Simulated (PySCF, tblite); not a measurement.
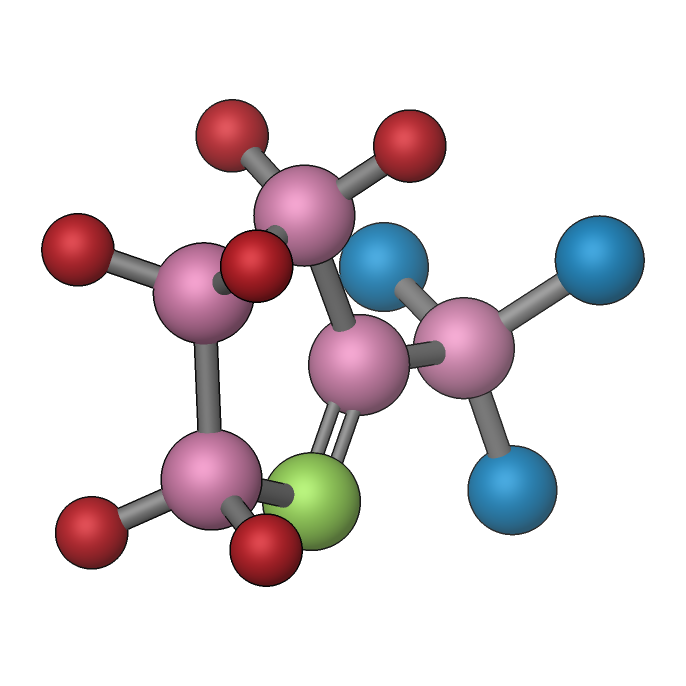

Rendered structure (ball-and-stick style). Colours: fluorine blue, carbon pink, nitrogen green, hydrogen red.

Computed geometry: GFN2-xTB optimisation. A GFN2-xTB frequency run at this geometry shows a minimum.

> What is the molecular formula?

C5H6F3N, 15 atoms: 5 carbon, 6 hydrogen, 3 fluorine and 1 nitrogen.

> How many bonds of each kind are drawn?

6 C–H, 4 C–C, 3 C–F, 2 C–N.

More results for the same structure follow; atom numbers are the same in all pictures, views and colours differ.

**Shape**

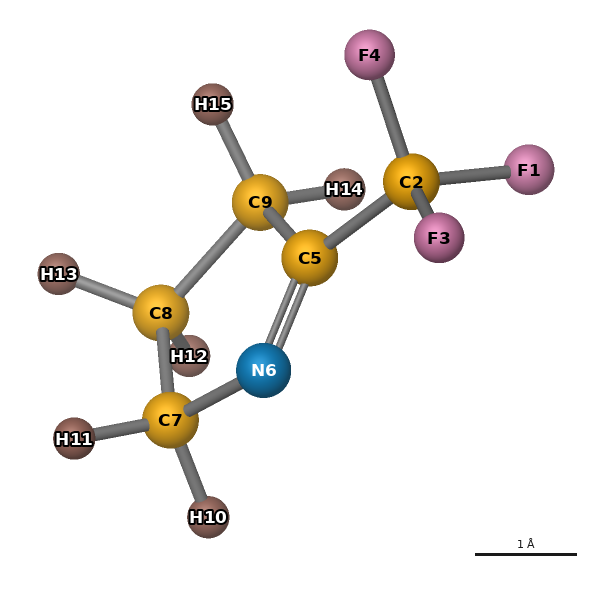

A GFN2-xTB frequency run at this geometry shows a minimum.

What are the angles F1–C2–C5, C2–C5–N6, F3–C2–C5, C5–N6–C7, C5–C9–H15, N6–C5–C9, N6–C7–C8, N6–C7–H10, C7–C8–C9, C8–C7–H10, C8–C9–H14, C8–C9–H15?

```
    angle  degrees
 F1–C2–C5    111.0
 C2–C5–N6    122.4
 F3–C2–C5    114.1
 C5–N6–C7    110.0
C5–C9–H15    110.6
 N6–C5–C9    117.1
 N6–C7–C8    107.5
N6–C7–H10    107.6
 C7–C8–C9    104.0
C8–C7–H10    113.0
C8–C9–H14    113.2
C8–C9–H15    113.4
```

**Quadrupole coupling**

A GFN2-xTB frequency run at this geometry shows a minimum. Electric field gradients from the ground-state density, PBE0/pcSseg-1 (PySCF 2.14.0), non-relativistic apart from any core potentials.

Give the largest field-gradient component, the quadrupole coupling constant and the asymmetry for 14N at N6 (Q = 20.44 mb), 2H at H10 (Q = 2.86 mb), 2H at H11 (Q = 2.86 mb), 2H at H12 (Q = 2.86 mb), 2H at H13 (Q = 2.86 mb).

```tsv
atom	V_zz (a.u.)	e²qQ/h (MHz)	η
N6	−1.155	−5.55	0.46
H10	0.300	0.202	0.03
H11	0.301	0.202	0.03
H12	0.312	0.209	0.02
H13	0.311	0.209	0.02
```

**Electronic properties**

A GFN2-xTB frequency run at this geometry shows a minimum. Method: PBE0/pcSseg-1, gas phase (PySCF 2.14.0).

> Give the HOMO energy (Kohn–Sham orbital) at this level.

−8.15 eV.

> Estimate the dipole moment.

3.65 D.

> What is the LUMO energy (Kohn–Sham orbital)?

−0.78 eV.

**Ring current**

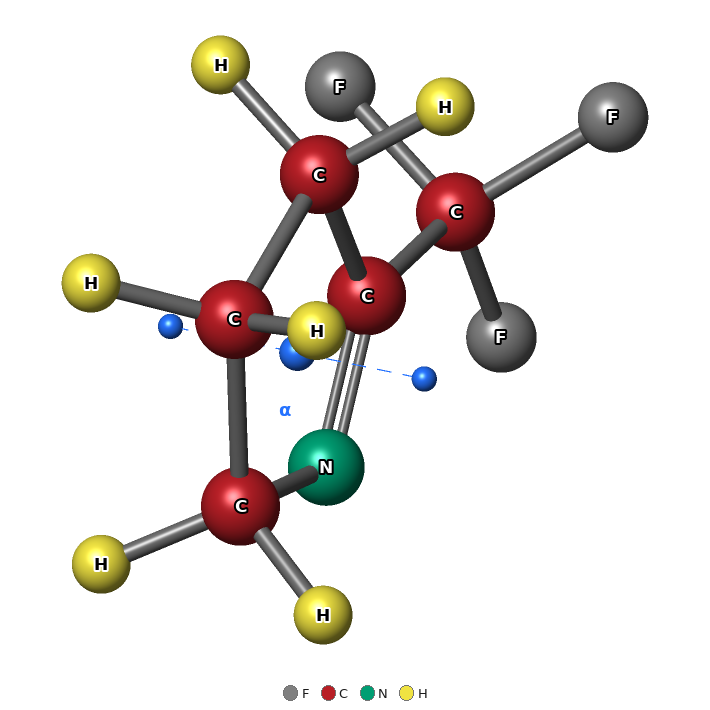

The small points mark where nucleus-independent chemical shifts (NICS) were computed: at the centre of each lettered ring and 1 Å above and below it. A GFN2-xTB frequency run at this geometry shows a minimum. Level of theory: GIAO PBE0/pcSseg-1 NMR shielding, non-relativistic, gas phase (PySCF 2.14.0).

Give NICS(0), NICS(1) and the out-of-plane component NICS(1)zz for each ring (means of the two sides).

```csv
ring,members,NICS(0),NICS(1),NICS(1)zz
α,C4N,−1.9,−3.5,−4.6
```

Values in ppm.

> What do the values say about the ring currents?

Ring α: weak, as in a non-aromatic ring. NICS is one index among several.

Timing: one of the runs behind this, the PBE0/pcSseg-1 NMR shielding run (15 atoms in its input), took 22 s on one thread (processor not recorded).
